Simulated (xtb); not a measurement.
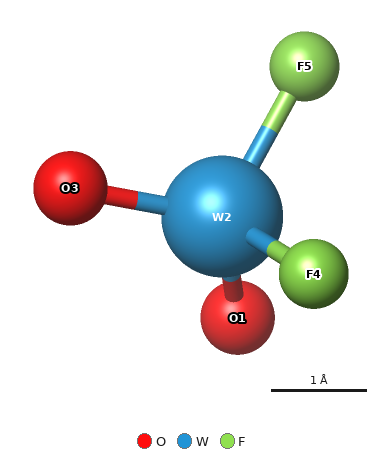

*The structure as given in the input (ball-and-stick view, seen at a tilt; atoms are numbered from 1 in the order of the input). Sticks mark near contacts.*

Bond lengths as drawn: F–W 1.84 Å and O–W 1.68 Å.

WO₂F₂: molecular dynamics

The run: molecular dynamics of WO₂F₂. Method and program: GFN2-xTB (xtb 6.7.1 later snapshot).

The geometry was optimised with GFN2-xTB.

Input (input.xyz):
```
5

O     -0.795740    -0.524020     1.457430
W      0.038520    -0.063270     0.068360
O      1.564960    -0.761080    -0.077250
F     -0.970120    -0.419220    -1.425520
F      0.162370     1.767580    -0.023030
```

File xtb.inp:
```
$chrg 0
$spin 0
$md
   temp=300
   time=0.2
   step=1
   dump=20
   hmass=1
   shake=0
   nvt=false
$end
```

Launched with:
```bash
xtb -I xtb.inp --md -- input.xyz | tee xtb.out
```

The program's output:
```
* xtb version 6.7.1
   ID    Z sym.   atoms
    1    8 O      1, 3
    2   74 W      2
    3    9 F      4, 5

           -------------------------------------------------
          |                Calculation Setup                |
           -------------------------------------------------

          program call               : xtb -I xtb.inp --md -- input.xyz
          coordinate file            : input.xyz
          omp threads                :                     1

           -------------------------------------------------
          |                 G F N 2 - x T B                 |
           -------------------------------------------------

      * Hamiltonian:
        H0-scaling (s, p, d)           1.850000    2.230000    2.230000
        zeta-weighting                 0.500000
      * Dispersion:
        s8                             2.700000
        a1                             0.520000
        a2                             5.000000
        s9                             5.000000
      * Repulsion:
        kExp                           1.500000    1.000000
        rExp                           1.000000
      * Coulomb:
        alpha                          2.000000
        third order                    shell-resolved
        anisotropic                    true
        a3                             3.000000
        a5                             4.000000
        cn-shift                       1.200000
        cn-exp                         4.000000
        max-rad                        5.000000

          ...................................................
          :                      SETUP                      :
          :.................................................:
          :  # basis functions                  26          :
          :  # atomic orbitals                  25          :
          :  # shells                           11          :
          :  # electrons                        32          :
          :  max. iterations                   250          :
          :  Hamiltonian                  GFN2-xTB          :
          :  restarted?                      false          :
          :  GBSA solvation                  false          :
          :  PC potential                    false          :
          :  electronic temp.          300.0000000     K    :
          :  accuracy                    1.0000000          :
          :  -> integral cutoff          0.2500000E+02      :
          :  -> integral neglect         0.1000000E-07      :
          :  -> SCF convergence          0.1000000E-05 Eh   :
          :  -> wf. convergence          0.1000000E-03 e    :
          :  Broyden damping             0.4000000          :
          :  net charge                          0          :
          :  unpaired electrons                  0          :
          ...................................................

 iter      E             dE          RMSdq      gap      omega  full diag
   1     -9.7109048 -0.971090E+01  0.292E+01    0.93       0.0  T
   2    -13.0989611 -0.338806E+01  0.327E+01   21.19       1.0  T
   3    -17.0632281 -0.396427E+01  0.208E+01    9.68       1.0  T
   4    -17.6785930 -0.615365E+00  0.190E+01    8.49       1.0  T
   5    -19.3686113 -0.169002E+01  0.117E+01    5.31       1.0  T
   6    -19.6943788 -0.325768E+00  0.985E+00    4.75       1.0  T
   7    -19.3732702  0.321109E+00  0.104E+01    5.77       1.0  T
   8    -20.1337041 -0.760434E+00  0.609E+00    2.37       1.0  T
   9    -20.1015787  0.321254E-01  0.494E+00    2.38       1.0  T
  10    -19.8934327  0.208146E+00  0.854E+00    1.71       1.0  T
  11    -19.7504146  0.143018E+00  0.967E+00    1.48       1.0  T
  12    -19.8522791 -0.101864E+00  0.101E+01    1.55       1.0  T
  13    -19.8658015 -0.135225E-01  0.102E+01    1.57       1.0  T
  14    -20.1507192 -0.284918E+00  0.993E+00    2.68       1.0  T
  15    -20.1634880 -0.127688E-01  0.403E+00    3.16       1.0  T
  16    -20.2220440 -0.585560E-01  0.262E+00    3.72       1.0  T
  17    -20.2295023 -0.745828E-02  0.158E+00    3.65       1.0  T
  18    -20.2313035 -0.180128E-02  0.836E-01    3.69       1.0  T
  19    -20.2312397  0.638670E-04  0.401E-01    3.77       1.0  T
  20    -20.2317248 -0.485113E-03  0.294E-01    3.77       1.0  T
  21    -20.2321381 -0.413309E-03  0.869E-02    3.75       1.0  T
  22    -20.2321763 -0.382484E-04  0.324E-02    3.74       1.4  T
  23    -20.2321835 -0.718854E-05  0.152E-02    3.74       3.0  T
  24    -20.2321848 -0.127615E-05  0.261E-03    3.74      17.1  T
  25    -20.2321848  0.243403E-07  0.270E-03    3.74      16.6  T
  26    -20.2321848 -0.301539E-07  0.100E-03    3.74      44.6  T
  27    -20.2321848 -0.479014E-08  0.449E-04    3.74      99.7  T
  28    -20.2321848 -0.133471E-08  0.892E-05    3.74     501.4  T

   *** convergence criteria satisfied after 28 iterations ***

         #    Occupation            Energy/Eh            Energy/eV
      -------------------------------------------------------------
         1        2.0000           -0.9648060             -26.2537
       ...           ...                  ...                  ...
        10        2.0000           -0.5796954             -15.7743
        11        2.0000           -0.5105462             -13.8927
        12        2.0000           -0.5048432             -13.7375
        13        2.0000           -0.4854500             -13.2098
        14        2.0000           -0.4792430             -13.0409
        15        2.0000           -0.4774464             -12.9920
        16        2.0000           -0.4634680             -12.6116 (HOMO)
        17                         -0.3261316              -8.8745 (LUMO)
        18                         -0.2588436              -7.0435
        19                         -0.2435780              -6.6281
        20                         -0.1964486              -5.3456
        21                         -0.1895665              -5.1584
       ...                                ...                  ...
        25                          0.3206639               8.7257
      -------------------------------------------------------------
                  HL-Gap            0.1373364 Eh            3.7371 eV
             Fermi-level           -0.3947998 Eh          -10.7430 eV

 SCC (total)                   0 d,  0 h,  0 min,  0.005 sec
 SCC setup                      ...        0 min,  0.000 sec (  1.122%)
 Dispersion                     ...        0 min,  0.000 sec (  0.381%)
 classical contributions        ...        0 min,  0.000 sec (  0.095%)
 integral evaluation            ...        0 min,  0.001 sec (  9.848%)
 iterations                     ...        0 min,  0.004 sec ( 72.450%)
 molecular gradient             ...        0 min,  0.001 sec ( 14.957%)
 printout                       ...        0 min,  0.000 sec (  0.862%)

         :::::::::::::::::::::::::::::::::::::::::::::::::::::
         ::                     SUMMARY                     ::
         :::::::::::::::::::::::::::::::::::::::::::::::::::::
         :: total energy             -20.179439819600 Eh    ::
         :: gradient norm              0.000140553628 Eh/a0 ::
         :: HOMO-LUMO gap              3.737113658276 eV    ::
         ::.................................................::
         :: SCC energy               -20.232184351964 Eh    ::
         :: -> isotropic ES           -0.093517985669 Eh    ::
         :: -> anisotropic ES          0.003722636128 Eh    ::
         :: -> anisotropic XC          0.001248974444 Eh    ::
         :: -> dispersion             -0.002889185264 Eh    ::
         :: repulsion energy           0.052744532365 Eh    ::
         :: add. restraining           0.000000000000 Eh    ::
         :: total charge              -0.000000000000 e     ::
         :::::::::::::::::::::::::::::::::::::::::::::::::::::

           -------------------------------------------------
          |                Property Printout                |
           -------------------------------------------------

    * Orbital Energies and Occupations

         #    Occupation            Energy/Eh            Energy/eV
      -------------------------------------------------------------
         1        2.0000           -0.9648060             -26.2537
       ...           ...                  ...                  ...
         4        2.0000           -0.7338463             -19.9690
         5        2.0000           -0.5905417             -16.0695
         6        2.0000           -0.5895883             -16.0435
         7        2.0000           -0.5890379             -16.0285
         8        2.0000           -0.5889262             -16.0255
         9        2.0000           -0.5799043             -15.7800
        10        2.0000           -0.5796954             -15.7743
        11        2.0000           -0.5105462             -13.8927
        12        2.0000           -0.5048432             -13.7375
        13        2.0000           -0.4854500             -13.2098
        14        2.0000           -0.4792430             -13.0409
        15        2.0000           -0.4774464             -12.9920
        16        2.0000           -0.4634680             -12.6116 (HOMO)
        17                         -0.3261316              -8.8745 (LUMO)
        18                         -0.2588436              -7.0435
        19                         -0.2435780              -6.6281
        20                         -0.1964486              -5.3456
        21                         -0.1895665              -5.1584
        22                          0.0558416               1.5195
        23                          0.2501596               6.8072
        24                          0.2974454               8.0939
        25                          0.3206639               8.7257
      -------------------------------------------------------------
                  HL-Gap            0.1373364 Eh            3.7371 eV
             Fermi-level           -0.3947998 Eh          -10.7430 eV

     #   Z          covCN         q      C6AA      α(0)
     1   8          0.830    -0.470    23.151     6.450
     2  74          3.179     1.467   348.762    41.189
     3   8          0.830    -0.470    23.153     6.451
     4   9          0.759    -0.263    11.912     4.077
     5   9          0.759    -0.263    11.913     4.077

 Mol. C6AA /au·bohr⁶  :       1186.099604
 Mol. C8AA /au·bohr⁸  :      92487.500458
 Mol. α(0) /au        :         62.242957

Wiberg/Mayer (AO) data.
largest (>0.10) Wiberg bond orders for each atom

 ---------------------------------------------------------------------------
     #   Z sym  total        # sym  WBO       # sym  WBO       # sym  WBO
 ---------------------------------------------------------------------------
     1   8      2.391 --     2      2.098     3      0.143
     2  74      6.274 --     1      2.098     3      2.098     4      1.039
                             5      1.039
     3   8      2.391 --     2      2.098     1      0.143
     4   9      1.230 --     2      1.039
     5   9      1.229 --     2      1.039
 ---------------------------------------------------------------------------

Topologies differ in total number of bonds
Writing topology from bond orders to xtbtopo.mol

molecular dipole:
                 x           y           z       tot (Debye)
 q only:       -0.175       0.296      -0.316
   full:       -0.542       0.910      -0.976       3.659
molecular quadrupole (traceless):
                xx          xy          yy          xz          yz          zz
 q only:       -1.089       0.953       1.255       1.302       0.957      -0.166
  q+dip:       -0.769       0.926       0.981       0.898       1.047      -0.212
   full:       -0.936       1.095       1.182       1.096       1.227      -0.247

           -------------------------------------------------
          | TOTAL ENERGY              -20.179439819600 Eh   |
          | GRADIENT NORM               0.000140553628 Eh/α |
          | HOMO-LUMO GAP               3.737113658276 eV   |
           -------------------------------------------------
           -------------------------------------------------
          |               Molecular Dynamics                |
           -------------------------------------------------
 trajectories on xtb.trj or xtb.trj.<n>

 MD time /ps        :    0.20
 dt /fs             :    1.00
 SCC accuracy       :    2.00
 temperature /K     :  300.00
 max steps          :   200
 block length (av.) :  5000
 dumpstep(trj) /fs  :   20.00    20
 dumpstep(coords)/fs: 1000.00  1000
 H atoms mass (amu) :     1
 # deg. of freedom  :    15
 SHAKE off
         time (ps)    <Epot>      Ekin   <T>   T     Etot       error
      0    0.00      0.00000   0.0143    0.    0.   -20.16519    0.0000
 average properties
 Epot               :  -20.074219712005643
 Epot (accurate SCC):  -20.174519204510872
 Ekin               :   4.7937257680779975E-003
 Etot               :  -20.069425986237565
 T                  :   201.83204001467476
 normal exit of md()

------------------------------------------------------------------------
------------------------------------------------------------------------
 total:
 *  cpu-time:     0 d,  0 h,  0 min,  0.542 sec
 * ratio c/w:     1.000 speedup
 SCF:
 *  cpu-time:     0 d,  0 h,  0 min,  0.006 sec
 * ratio c/w:     1.000 speedup
 MD:
 *  cpu-time:     0 d,  0 h,  0 min,  0.529 sec
 * ratio c/w:     1.000 speedup
```

Standard error:
```
normal termination of xtb
```

Trajectory as extended XYZ (Å, eV, eV/Å), 10 frames, from step=0 to step=9:
```
5
Properties=species:S:1:pos:R:3 step=0 time_fs=0.0 energy=-549.11053
O    -0.7957   -0.5240    1.4574
W     0.0385   -0.0633    0.0684
O     1.5650   -0.7611   -0.0772
F    -0.9701   -0.4192   -1.4255
F     0.1624    1.7676   -0.0230
5
Properties=species:S:1:pos:R:3 step=1 time_fs=20.0 energy=-548.97064
O    -0.7571   -0.3671    1.5480
W     0.0323   -0.0972    0.0742
O     1.6117   -0.6790   -0.1018
F    -0.9746   -0.3409   -1.5438
F     0.1381    1.8203   -0.0009
5
Properties=species:S:1:pos:R:3 step=2 time_fs=40.0 energy=-548.96089
O    -0.7146   -0.2751    1.5763
W     0.0235   -0.1106    0.0685
O     1.6260   -0.6124   -0.0953
F    -0.9203   -0.2643   -1.5183
F     0.1215    1.7400   -0.0004
5
Properties=species:S:1:pos:R:3 step=3 time_fs=60.0 energy=-548.88661
O    -0.7023   -0.2894    1.5848
W     0.0181   -0.1077    0.0610
O     1.6409   -0.5954   -0.0661
F    -0.8885   -0.2200   -1.4440
F     0.1193    1.6646   -0.0341
5
Properties=species:S:1:pos:R:3 step=4 time_fs=80.0 energy=-549.01216
O    -0.7232   -0.3901    1.5548
W     0.0282   -0.1033    0.0703
O     1.6247   -0.6265   -0.0291
F    -0.9736   -0.2431   -1.4854
F     0.1372    1.7567   -0.0888
5
Properties=species:S:1:pos:R:3 step=5 time_fs=100.0 energy=-548.99842
O    -0.7787   -0.5253    1.4915
W     0.0397   -0.0828    0.0778
O     1.6177   -0.7055   -0.0176
F    -1.0518   -0.3235   -1.4855
F     0.1572    1.8188   -0.1177
5
Properties=species:S:1:pos:R:3 step=6 time_fs=120.0 energy=-549.06372
O    -0.8316   -0.6261    1.3923
W     0.0469   -0.0493    0.0744
O     1.5489   -0.7887   -0.0443
F    -1.0299   -0.4279   -1.3663
F     0.1677    1.7536   -0.0973
5
Properties=species:S:1:pos:R:3 step=7 time_fs=140.0 energy=-548.93906
O    -0.8741   -0.6666    1.3359
W     0.0483   -0.0259    0.0724
O     1.5093   -0.8704   -0.1073
F    -0.9802   -0.5360   -1.2917
F     0.1737    1.7386   -0.0523
5
Properties=species:S:1:pos:R:3 step=8 time_fs=160.0 energy=-548.95551
O    -0.8727   -0.6242    1.3591
W     0.0514   -0.0304    0.0810
O     1.4699   -0.8943   -0.1666
F    -0.9819   -0.6180   -1.3835
F     0.1779    1.8486   -0.0134
5
Properties=species:S:1:pos:R:3 step=9 time_fs=180.0 energy=-548.97269
O    -0.8283   -0.5275    1.4453
W     0.0433   -0.0436    0.0798
O     1.4995   -0.8723   -0.1767
F    -0.9603   -0.5981   -1.4640
F     0.1724    1.8566    0.0146
```

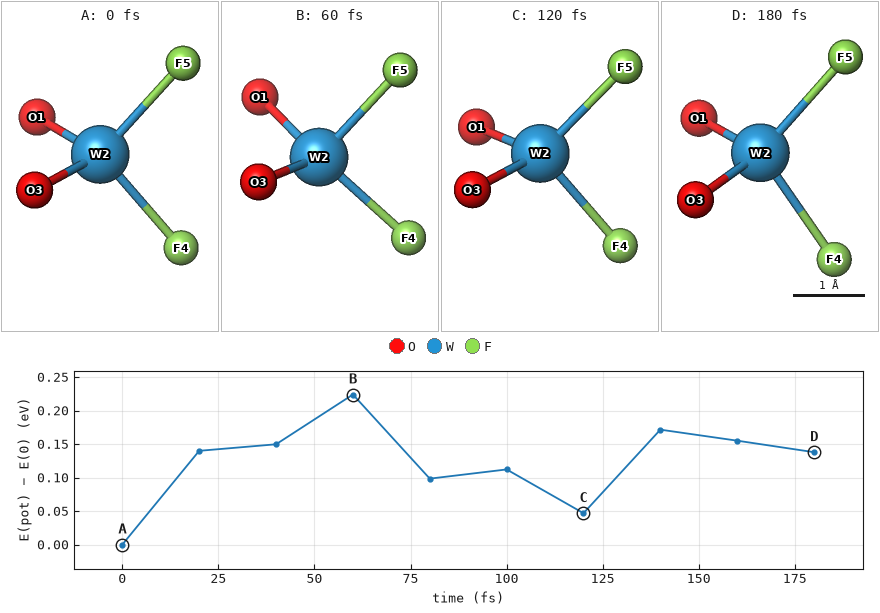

*Frames of the molecular dynamics (ball-and-stick, seen at a tilt) above the curves, on which the letters mark them.*

The trajectory kept here has 10 frames over 180 fs. The potential energy ends 0.138 eV above its first value. After an unweighted best fit of the last frame on the first, the root-mean-square displacement is 0.11 Å.

Summary:

```tsv
quantity	value
outcome	finished
trajectory	10 frames kept, 180 fs
electrons treated	32
potential energy (first step)	−20.179440 hartree
dispersion energy (first step)	−0.002889 hartree
basis functions (first step)	26
hardware	1 thread of Arm Neoverse V1, 24 GiB of memory available, shared host
wall time	0.56 s
peak memory	0.074 GiB
```

Notes:

Settings chosen away from the usual ones: method = gfn2-xtb; task = md; geo = {"prev": "A"}; x = {"md_temperature": 300, "md_time": 0.2, "time_step": 1, "md_dump": 20, "hydrogen_mass": 1, "shake": 0, "nvt": "false"}. So short a trajectory is not equilibrated.
